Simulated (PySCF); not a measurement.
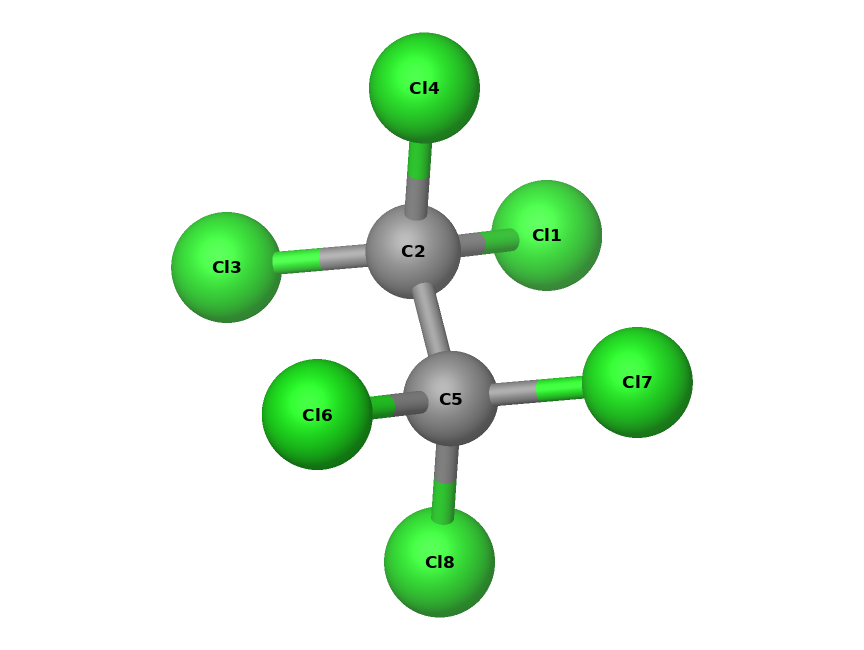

The computed structure is the end point of a PBE0-D3(BJ)/def2-SVP optimisation. No frequency run is at hand to confirm it as a minimum. Level of theory: delta-SCF UKS SCAN, pcX-2 on the ionised atom, pcseg-1 elsewhere, spin-free X2C (PySCF 2.14.0).

Give the core-electron binding energies (to vacuum; p and d levels without spin–orbit splitting) of Cl1 1s, Cl1 2p, C2 1s.

| atom | level | binding energy (eV) |
| --- | --- | --- |
| Cl1 | 1s | 2829.6 |
| Cl1 | 2p | 207.5 |
| C2 | 1s | 296.0 |

The PySCF run behind this (8 atoms in its input) took 22 s on one thread (processor not recorded).
